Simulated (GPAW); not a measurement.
# Settings that the conductance of a Cu chain with one bond drawn out by 0.6 Å needs, part 2 of 4

Wanted: a convergence study of zero-bias transport through a Cu chain with one bond drawn out by 0.6 Å, with run times.

GPAW 26.7.0; GPAW LCAO, PAW setups; Landauer transmission from Green's functions with principal layers (ASE), zero bias.

So far, conductance (G₀): step 2 (base settings) 0.984; step 3 (6 atoms, SCF mesh 1×1×5) 0.959; step 4 (8 atoms, SCF mesh 1×1×4) 0.966; step 5 (varying the lead periods between scatterer and principal layer …) 0.978.

## (6) Lead periods between scatterer and principal layer, 18 atoms: buffer = 6

System of this step: Cu chain with one bond drawn out by 0.6 Å. The cell holds 18 atoms: 18 Cu. Cell: a = 9.000 Å, b = 9.000 Å, c = 42.000 Å, α = 90.0°, β = 90.0°, γ = 90.0°. Regions: left lead, 9 atoms (9 Cu); right lead, 9 atoms (9 Cu). Vacuum lies along a and b. The structure is stacked along c, and the current runs across the ab planes.

File run.py:

```python
import json
import numpy as np
from ase import Atoms
from ase.transport.calculators import TransportCalculator
from gpaw import GPAW, FermiDirac
from gpaw.lcao.tools import get_lcao_hamiltonian
from scipy.linalg import eigh

# The junction with lead layers at both ends, along the third cell vector
device = Atoms(
    ['Cu', 'Cu', 'Cu', 'Cu', 'Cu', 'Cu', 'Cu', 'Cu', 'Cu', 'Cu', 'Cu', 'Cu', 'Cu', 'Cu', 'Cu', 'Cu', 'Cu', 'Cu'],
    positions=[
        [4.50000, 4.50000, 1.15000],
        [4.50000, 4.50000, 3.45000],
        [4.50000, 4.50000, 5.75000],
        [4.50000, 4.50000, 8.05000],
        [4.50000, 4.50000, 10.35000],
        [4.50000, 4.50000, 12.65000],
        [4.50000, 4.50000, 14.95000],
        [4.50000, 4.50000, 17.25000],
        [4.50000, 4.50000, 19.55000],
        [4.50000, 4.50000, 22.45000],
        [4.50000, 4.50000, 24.75000],
        [4.50000, 4.50000, 27.05000],
        [4.50000, 4.50000, 29.35000],
        [4.50000, 4.50000, 31.65000],
        [4.50000, 4.50000, 33.95000],
        [4.50000, 4.50000, 36.25000],
        [4.50000, 4.50000, 38.55000],
        [4.50000, 4.50000, 40.85000]],
    cell=[[9.0, 0.0, 0.0], [0.0, 9.0, 0.0], [0.0, 0.0, 42.0]],
    pbc=True)

# One principal layer of the lead: the first 3 atoms of the device
lead = Atoms(
    ['Cu', 'Cu', 'Cu'],
    positions=[
        [4.50000, 4.50000, 1.15000],
        [4.50000, 4.50000, 3.45000],
        [4.50000, 4.50000, 5.75000]],
    cell=[[9.0, 0.0, 0.0], [0.0, 9.0, 0.0], [0.0, 0.0, 6.9]],
    pbc=True)

settings = dict(mode='lcao', basis='dzp', xc='PBE', h=0.2,
                occupations=FermiDirac(0.1), maxiter=250,
                mixer=dict(beta=0.1, nmaxold=8, weight=100.0),
                convergence=dict(density=0.0001))
energies = np.arange(-3, 3 + 1e-9, 0.075)
eta = 0.0001
n1, n2 = 1, 1
# k and -k transmit alike, so half of the mesh across the current serves
mesh = [(i, j) for i in range(n1) for j in range(n2) if (i, j) <= (-i % n1, -j % n2)]
weights = np.array([1 if (i, j) == (-i % n1, -j % n2) else 2 for i, j in mesh]) / (n1 * n2)

# [... helper functions left out ...]
fermi_lead = ground_state(lead, (1, 1, 16), 'lead.txt')
fermi_device = ground_state(device, (1, 1, 2), 'device.txt')
# [... loop over the mesh left out, but for ...]
        # Shift the lead onto the potential of the device's first layer
        shift = ((H[:, 0, 0] - H0[:, 0, 0]) / S0[0, 0]).real.mean()
# [...]
kT = 8.617333e-5 * 500
bias = [0.1, 0.2, 0.5, 1.0, 1.5, 2.0]
# [... integrals and printing left out ...]
```

Started as:

```
OMP_NUM_THREADS=1 OPENBLAS_NUM_THREADS=1 python run.py
```

The log of the run:

```text
basis functions: device 270, principal layer 45
Fermi level: lead -3.6828 eV, device -3.6921 eV; lead shifted by 0.0005 eV
largest coupling past the next layer 4.59e-05 eV, largest misfit of the first layer 0.003 eV
  E-E_F (eV)   T (one spin)  [channel counts left out]
    -3.000    1.7946e-01
    -2.925    2.1166e-01
    -2.850    2.4395e-01
[...]
2.925    9.6490e-01
     3.000    9.6498e-01
conductance at 500 K: 0.97702 G0 a cell; thermopower 14.78 uV/K
current from the zero-bias T(E) at 0.1 V: 7.6326 uA
current from the zero-bias T(E) at 0.2 V: 15.654 uA
current from the zero-bias T(E) at 0.5 V: 44.974 uA
current from the zero-bias T(E) at 1.0 V: 102.75 uA
current from the zero-bias T(E) at 1.5 V: 154.92 uA
current from the zero-bias T(E) at 2.0 V: 201.04 uA
```

The job ended after 74 s (1 thread of Arm Neoverse V2, shared host; peak memory 1.2 GiB).

The conductance, 0.977 G₀, lies 0.8 % below that of the base run. Couplings past the next layer reach 4.6e-5 eV, small enough to drop; the matrix elements of the cell's first layer differ from the bulk lead's by up to 0.0029 eV. That layer keeps its own values in the calculation, and only beyond it is the lead taken as perfect.

## (7) Convergence in the lead periods between scatterer and principal layer

The runs and the base run on one axis.

This step: convergence of the conductance (GPAW 26.7.0).

Conductance against lead periods between scatterer and principal layer:

| lead periods between scatterer and principal layer | conductance (G₀) |
| --- | --- |
| 0.00 | 0.959 |
| 1.00 | 0.966 |
| 2.00 | 0.984 |
| 4.00 | 0.978 |
| 6.00 | 0.977 |

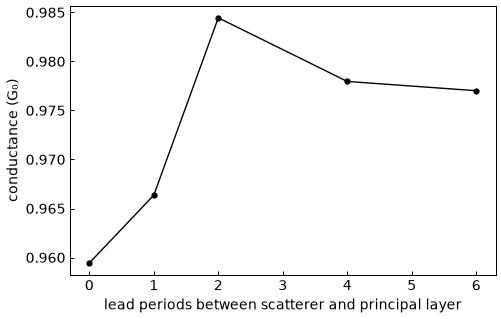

Conductance, plotted against lead periods between scatterer and principal layer.

## (8) Varying the smearing: width = 0.01

Smearing helps the SCF of a metal converge, but it blurs occupations at band edges near the Fermi level.

This step: GPAW LCAO, PAW setups; Landauer transmission from Green's functions with principal layers (ASE), zero bias (GPAW 26.7.0).

System of this step: Cu chain with one bond drawn out by 0.6 Å. The cell holds 10 atoms: 10 Cu. Its edges and angles: a = 9.000 Å, b = 9.000 Å, c = 23.600 Å, α = 90.0°, β = 90.0°, γ = 90.0°. Regions: left lead, 5 atoms (5 Cu); right lead, 5 atoms (5 Cu). Vacuum lies along a and b. The structure is stacked along c, and the current runs across the ab planes.

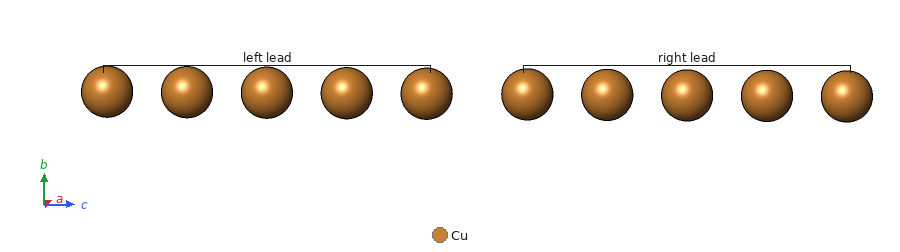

The cell of this step (copper orange).

Changes to run.py since step 6:

```diff
@@ -10,3 +10,3 @@
 device = Atoms(
-    ['Cu', 'Cu', 'Cu', 'Cu', 'Cu', 'Cu', 'Cu', 'Cu', 'Cu', 'Cu', 'Cu', 'Cu', 'Cu', 'Cu', 'Cu', 'Cu', 'Cu', 'Cu'],
+    ['Cu', 'Cu', 'Cu', 'Cu', 'Cu', 'Cu', 'Cu', 'Cu', 'Cu', 'Cu'],
     positions=[
@@ -17,16 +17,8 @@
         [4.50000, 4.50000, 10.35000],
-        [4.50000, 4.50000, 12.65000],
-        [4.50000, 4.50000, 14.95000],
-        [4.50000, 4.50000, 17.25000],
-        [4.50000, 4.50000, 19.55000],
-        [4.50000, 4.50000, 22.45000],
-        [4.50000, 4.50000, 24.75000],
-        [4.50000, 4.50000, 27.05000],
-        [4.50000, 4.50000, 29.35000],
-        [4.50000, 4.50000, 31.65000],
-        [4.50000, 4.50000, 33.95000],
-        [4.50000, 4.50000, 36.25000],
-        [4.50000, 4.50000, 38.55000],
-        [4.50000, 4.50000, 40.85000]],
-    cell=[[9.0, 0.0, 0.0], [0.0, 9.0, 0.0], [0.0, 0.0, 42.0]],
+        [4.50000, 4.50000, 13.25000],
+        [4.50000, 4.50000, 15.55000],
+        [4.50000, 4.50000, 17.85000],
+        [4.50000, 4.50000, 20.15000],
+        [4.50000, 4.50000, 22.45000]],
+    cell=[[9.0, 0.0, 0.0], [0.0, 9.0, 0.0], [0.0, 0.0, 23.6]],
     pbc=True)
@@ -44,3 +36,3 @@
 settings = dict(mode='lcao', basis='dzp', xc='PBE', h=0.2,
-                occupations=FermiDirac(0.1), maxiter=250,
+                occupations=FermiDirac(0.01), maxiter=250,
                 mixer=dict(beta=0.1, nmaxold=8, weight=100.0),
@@ -56,3 +48,3 @@
 fermi_lead = ground_state(lead, (1, 1, 16), 'lead.txt')
-fermi_device = ground_state(device, (1, 1, 2), 'device.txt')
+fermi_device = ground_state(device, (1, 1, 3), 'device.txt')
 # [... loop over the mesh left out, but for ...]
```

The log of the run:

```text
basis functions: device 150, principal layer 45
Fermi level: lead -3.7106 eV, device -3.7796 eV; lead shifted by 0.0341 eV
largest coupling past the next layer 4.62e-05 eV, largest misfit of the first layer 0.040 eV
  E-E_F (eV)   T (one spin)  [channel counts left out]
    -3.000    1.1116e-01
    -2.925    1.4436e-01
    -2.850    1.8047e-01
    -2.775    2.1754e-01
    -2.700    2.5391e-01
    -2.625    2.8862e-01
    -2.550    3.2145e-01
    -2.475    3.5267e-01
    -2.400    3.8282e-01
    -2.325    4.1232e-01
    -2.250    4.4163e-01
    -2.175    4.7083e-01
    -2.100    4.9983e-01
    -2.025    5.2837e-01
    -1.950    5.5602e-01
    -1.875    5.8231e-01
[...]
2.475    9.6317e-01
     2.550    9.6392e-01
     2.625    9.6460e-01
     2.700    9.6521e-01
     2.775    9.6573e-01
     2.850    9.6617e-01
     2.925    9.6653e-01
     3.000    9.6679e-01
conductance at 500 K: 1.6423 G0 a cell; thermopower 49.22 uV/K
current from the zero-bias T(E) at 0.1 V: 12.77 uA
current from the zero-bias T(E) at 0.2 V: 25.678 uA
current from the zero-bias T(E) at 0.5 V: 62.352 uA
current from the zero-bias T(E) at 1.0 V: 115.87 uA
current from the zero-bias T(E) at 1.5 V: 163.6 uA
current from the zero-bias T(E) at 2.0 V: 205.26 uA
```

The job ended after 30 s (1 thread; peak memory 0.79 GiB).

This step gave:

| Item | Value |
| --- | --- |
| conductance | 1.642 G₀ |
| largest coupling past the next principal layer | 4.62e-5 eV |
| largest misfit of the first principal layer | 0.03983 eV |
| shift that aligns the lead | 0.03412 eV |
| basis functions of the junction | 150 |
| transmission at the Fermi level (one spin) | 1.512 |

One spin. Table of transmission, zone mean by energy, zero at the Fermi level:

| energy (eV) | transmission, zone mean |
| --- | --- |
| -3.000 | 0.111 |
| -2.475 | 0.353 |
| -2.025 | 0.528 |
| -1.500 | 0.689 |
| -0.975 | 1.09 |
| -0.525 | 1.69 |
| -0.075 | 2.70 |
| 0.000 | 1.51 |
| 0.525 | 0.939 |
| 0.975 | 0.944 |
| 1.500 | 0.950 |
| 2.025 | 0.958 |
| 2.475 | 0.963 |
| 3.000 | 0.967 |

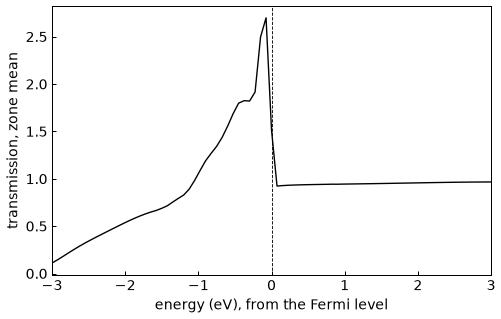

Transmission, zone mean against energy.

Not self-consistent under bias; the bias window is split evenly. Table of current through one cell, from the zero-bias transmission by bias:

| bias (V) | current through one cell, from the zero-bias transmission (μA) |
| --- | --- |
| 0.100 | 12.8 |
| 0.200 | 25.7 |
| 0.500 | 62.4 |
| 1.000 | 116 |
| 1.500 | 164 |
| 2.000 | 205 |

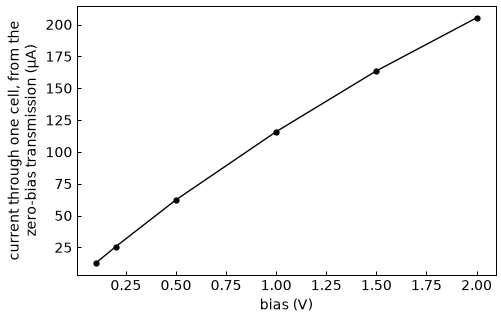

Current through one cell, from the zero-bias transmission against bias.

The conductance, 1.64 G₀, lies 67 % above that of the base run.

## (9) Varying the smearing: width = 0.03

Changes to run.py since step 8:

```diff
@@ -36,3 +36,3 @@
 settings = dict(mode='lcao', basis='dzp', xc='PBE', h=0.2,
-                occupations=FermiDirac(0.01), maxiter=250,
+                occupations=FermiDirac(0.03), maxiter=250,
                 mixer=dict(beta=0.1, nmaxold=8, weight=100.0),
```

The log of the run:

```text
basis functions: device 150, principal layer 45
Fermi level: lead -3.7060 eV, device -3.7527 eV; lead shifted by 0.0190 eV
largest coupling past the next layer 4.61e-05 eV, largest misfit of the first layer 0.031 eV
  E-E_F (eV)   T (one spin)  [channel counts left out]
    -3.000    1.2519e-01
    -2.925    1.5743e-01
    -2.850    1.9142e-01
    -2.775    2.2611e-01
    -2.700    2.6066e-01
    -2.625    2.9459e-01
    -2.550    3.2771e-01
    -2.475    3.6003e-01
    -2.400    3.9137e-01
    -2.325    4.2261e-01
    -2.250    4.5297e-01
    -2.175    4.8258e-01
    -2.100    5.1128e-01
    -2.025    5.3879e-01
    -1.950    5.6484e-01
    -1.875    5.8917e-01
[...]
2.475    9.6337e-01
     2.550    9.6410e-01
     2.625    9.6476e-01
     2.700    9.6535e-01
     2.775    9.6585e-01
     2.850    9.6627e-01
     2.925    9.6661e-01
     3.000    9.6686e-01
conductance at 500 K: 1.4134 G0 a cell; thermopower 56.76 uV/K
current from the zero-bias T(E) at 0.1 V: 11.144 uA
current from the zero-bias T(E) at 0.2 V: 23.144 uA
current from the zero-bias T(E) at 0.5 V: 60.846 uA
current from the zero-bias T(E) at 1.0 V: 115.49 uA
current from the zero-bias T(E) at 1.5 V: 163.74 uA
current from the zero-bias T(E) at 2.0 V: 205.91 uA
```

Run time: 30 s. Hardware: 1 thread; peak memory 0.79 GiB.

This step gave:

* conductance: 1.413 G₀
* largest coupling past the next principal layer: 4.61e-5 eV
* largest misfit of the first principal layer: 0.03114 eV
* shift that aligns the lead: 0.01901 eV
* transmission at the Fermi level (one spin): 0.9941

One spin. The transmission, zone mean by energy, zero at the Fermi level:

| energy (eV) | transmission, zone mean |
| --- | --- |
| -3.0000 | 0.125 |
| -2.7750 | 0.226 |
| -2.4750 | 0.360 |
| -2.2500 | 0.453 |
| -2.0250 | 0.539 |
| -1.7250 | 0.632 |
| -1.5000 | 0.694 |
| -1.2750 | 0.801 |
| -0.9750 | 1.11 |
| -0.7500 | 1.38 |
| -0.5250 | 1.69 |
| -0.2250 | 2.14 |
| -0.1500 | 2.81 |
| 0.0000 | 0.994 |
| 0.2250 | 0.933 |
| 0.5250 | 0.939 |
| 0.7500 | 0.942 |
| 0.9750 | 0.944 |
| 1.2750 | 0.948 |
| 1.5000 | 0.951 |
| 1.7250 | 0.954 |
| 2.0250 | 0.958 |
| 2.2500 | 0.961 |
| 2.4750 | 0.963 |
| 2.7750 | 0.966 |
| 3.0000 | 0.967 |

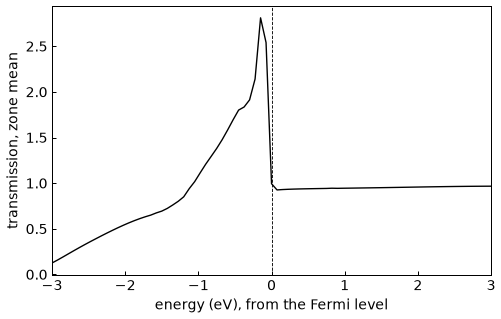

Transmission, zone mean, plotted against energy.

Not self-consistent under bias; the bias window is split evenly. Table of current through one cell, from the zero-bias transmission by bias:

| bias (V) | current through one cell, from the zero-bias transmission (μA) |
| --- | --- |
| 0.100 | 11.1 |
| 0.200 | 23.1 |
| 0.500 | 60.8 |
| 1.000 | 115 |
| 1.500 | 164 |
| 2.000 | 206 |

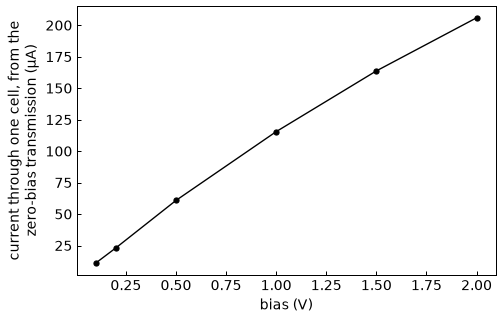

Current through one cell, from the zero-bias transmission against bias.

The conductance, 1.41 G₀, lies 44 % above that of the base run.

## (10) Smearing: width = 0.2

Changes to run.py since step 9:

```diff
@@ -36,3 +36,3 @@
 settings = dict(mode='lcao', basis='dzp', xc='PBE', h=0.2,
-                occupations=FermiDirac(0.03), maxiter=250,
+                occupations=FermiDirac(0.2), maxiter=250,
                 mixer=dict(beta=0.1, nmaxold=8, weight=100.0),
```

The log of the run:

```text
basis functions: device 150, principal layer 45
Fermi level: lead -3.5748 eV, device -3.5898 eV; lead shifted by 0.0008 eV
largest coupling past the next layer 4.56e-05 eV, largest misfit of the first layer 0.009 eV
  E-E_F (eV)   T (one spin)  [channel counts left out]
    -3.000    2.6341e-01
    -2.925    2.9520e-01
    -2.850    3.2698e-01
[...]
2.925    9.6573e-01
     3.000    9.6580e-01
conductance at 500 K: 0.93023 G0 a cell; thermopower -0.4203 uV/K
current from the zero-bias T(E) at 0.1 V: 7.2072 uA
current from the zero-bias T(E) at 0.2 V: 14.413 uA
current from the zero-bias T(E) at 0.5 V: 36.05 uA
current from the zero-bias T(E) at 1.0 V: 77.345 uA
current from the zero-bias T(E) at 1.5 V: 131.77 uA
current from the zero-bias T(E) at 2.0 V: 185.51 uA
```

The job ended after 26 s (1 thread; peak memory 0.79 GiB).

One spin. The transmission, zone mean by energy, zero at the Fermi level:

| energy (eV) | transmission, zone mean |
| --- | --- |
| -3.000 | 0.263 |
| -2.475 | 0.476 |
| -2.025 | 0.598 |
| -1.500 | 0.901 |
| -0.975 | 1.66 |
| -0.825 | 2.11 |
| -0.525 | 1.93 |
| 0.000 | 0.931 |
| 0.525 | 0.941 |
| 0.975 | 0.945 |
| 1.500 | 0.950 |
| 2.025 | 0.958 |
| 2.475 | 0.963 |
| 3.000 | 0.966 |

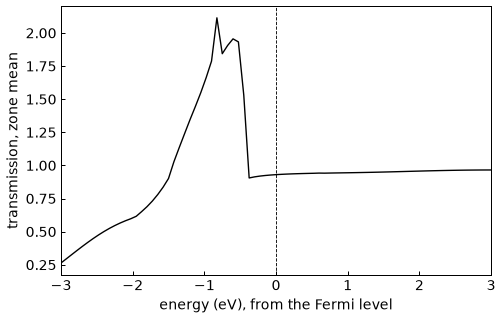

Transmission, zone mean against energy.

The conductance, 0.930 G₀, lies 5.5 % below that of the base run.

## (11) Smearing: width = 0.4

Changes to run.py since step 10:

```diff
@@ -36,3 +36,3 @@
 settings = dict(mode='lcao', basis='dzp', xc='PBE', h=0.2,
-                occupations=FermiDirac(0.2), maxiter=250,
+                occupations=FermiDirac(0.4), maxiter=250,
                 mixer=dict(beta=0.1, nmaxold=8, weight=100.0),
```

The log of the run:

```text
basis functions: device 150, principal layer 45
Fermi level: lead -3.3067 eV, device -3.3243 eV; lead shifted by 0.0012 eV
largest coupling past the next layer 4.49e-05 eV, largest misfit of the first layer 0.005 eV
  E-E_F (eV)   T (one spin)  [channel counts left out]
    -3.000    4.2214e-01
    -2.925    4.4500e-01
    -2.850    4.6599e-01
[...]
2.925    9.6207e-01
     3.000    9.6172e-01
conductance at 500 K: 0.9282 G0 a cell; thermopower -0.3782 uV/K
current from the zero-bias T(E) at 0.1 V: 7.1916 uA
current from the zero-bias T(E) at 0.2 V: 14.383 uA
current from the zero-bias T(E) at 0.5 V: 35.945 uA
current from the zero-bias T(E) at 1.0 V: 71.804 uA
current from the zero-bias T(E) at 1.5 V: 107.49 uA
current from the zero-bias T(E) at 2.0 V: 145.24 uA
```

Run time: 23 s. Hardware: 1 thread; peak memory 0.79 GiB.

One spin. Transmission, zone mean against energy, zero at the Fermi level:

| energy (eV) | transmission, zone mean |
| --- | --- |
| -3.000 | 0.422 |
| -2.475 | 0.549 |
| -2.025 | 0.854 |
| -1.500 | 1.70 |
| -1.425 | 2.11 |
| -0.975 | 1.17 |
| -0.525 | 0.907 |
| 0.000 | 0.928 |
| 0.525 | 0.940 |
| 0.975 | 0.948 |
| 1.500 | 0.955 |
| 2.025 | 0.960 |
| 2.475 | 0.963 |
| 3.000 | 0.962 |

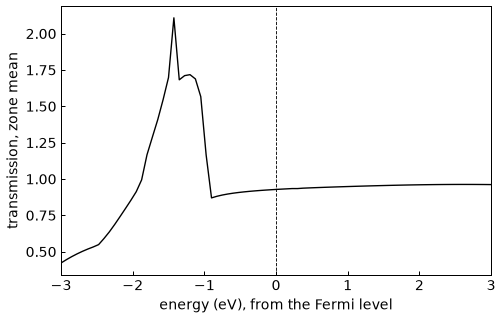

Transmission, zone mean, plotted against energy.

The conductance, 0.928 G₀, lies 5.7 % below that of the base run.

## (12) Convergence in the smearing

The runs and the base run on one axis.

This step: convergence of the conductance (GPAW 26.7.0).

Conductance against smearing:

| smearing (eV) | conductance (G₀) |
| --- | --- |
| 0.010 | 1.64 |
| 0.030 | 1.41 |
| 0.100 | 0.984 |
| 0.200 | 0.930 |
| 0.400 | 0.928 |

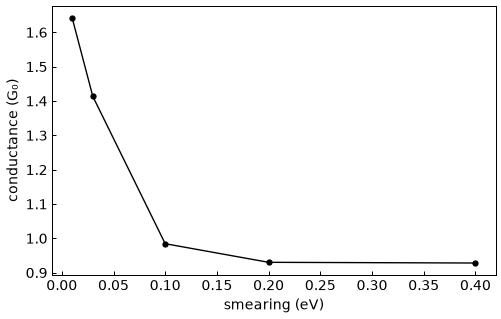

Conductance against smearing.

[end of part 2 of 4]

[Logs are printed without paths, hosts, clocks, repeated set-up lines and the standing remarks that a program may print on its own settings, such as how far it seeks lower states.]

[Hosts, paths, dates, database ids (printed as entryN), source tags and the programs' standing remarks are cut or masked in the printed files.]
